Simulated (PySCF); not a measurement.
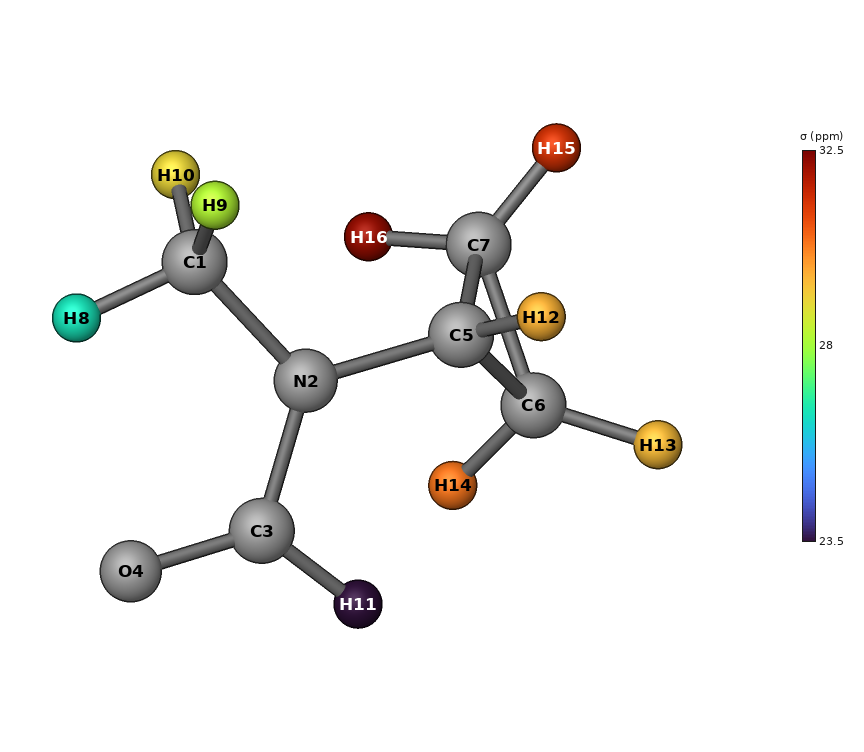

Atoms are coloured by their isotropic NMR shieldings (H only, the others grey). Geometry: a distorted geometry made from a computed GFN2-xTB structure, not a minimum. Level of theory: GIAO PBE0/pcSseg-1 NMR shielding, non-relativistic, gas phase (PySCF 2.14.0).

List the isotropic NMR shieldings of the H atoms.

```
atom  σ (ppm)
  H8    26.48
  H9    28.23
 H10    29.02
 H11    23.51
 H12    29.58
 H13    29.46
 H14    30.33
 H15    31.32
 H16    32.16
```

Run time: the PBE0/pcSseg-1 NMR shielding run behind this (16 atoms in its input) took 18 s on one thread (processor not recorded).
